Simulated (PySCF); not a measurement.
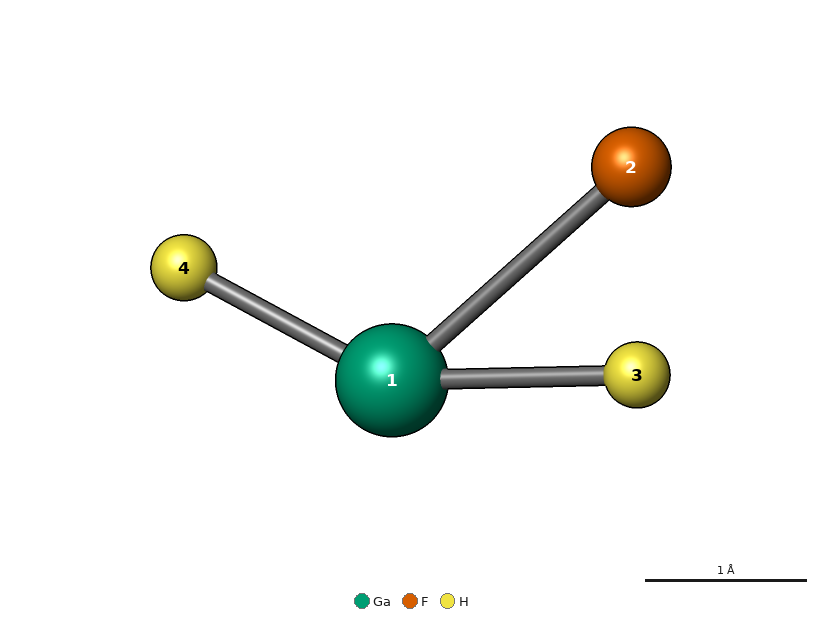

The view is orthographic, and the bar gives the scale. The geometry was computed by a saddle-point search with PBE0-D4/def2-TZVP.

Write Cartesian coordinates in Å in the frame of the picture: x to the right, y up, z towards the viewer, origin at the mean of the atomic positions.

```xyz
4
FGaH2
Ga  -0.43  -0.51  -0.12
F    1.06   0.81   0.34
H    1.09  -0.48   0.49
H   -1.72   0.18  -0.72
```

Run time: the calculation behind this (4 atoms in its input) needed 10 s on 4 threads of Arm Neoverse V1. The host was shared with other jobs, which can slow a run.
